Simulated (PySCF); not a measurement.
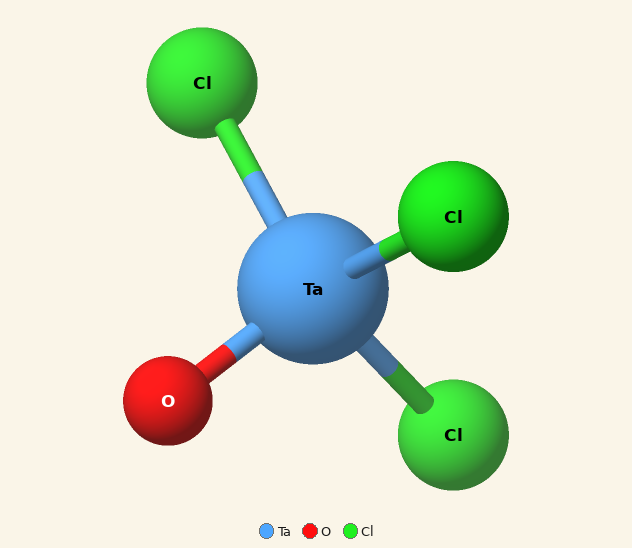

Charge 0, singlet. The computed structure is the end point of a PBE0/def2-SVP with core potentials optimisation. Method: RKS-based PBE0, Ta def2-SVP with ECP60, O def2-SVP, Cl def2-SVP; scalar-relativistic core potentials; density fitting (PySCF 2.14.0).

Question: Give the HOMO energy (Kohn–Sham orbital) at this level.

Answer: −9.82 eV.

Question: Give the HOMO–LUMO gap at this level.

Answer: 7.02 eV.

Question: Give the mean static polarisability at this level.

Answer: 65.0 bohr³.

Question: Estimate the dipole moment.

Answer: 1.54 D.

The search tried a few shapes and spins; others may lie lower.

Run time: the PySCF run behind this (5 atoms in its input) took 98 s of wall time on 2 threads of Arm Neoverse N1. The host was shared, so the time is rough.
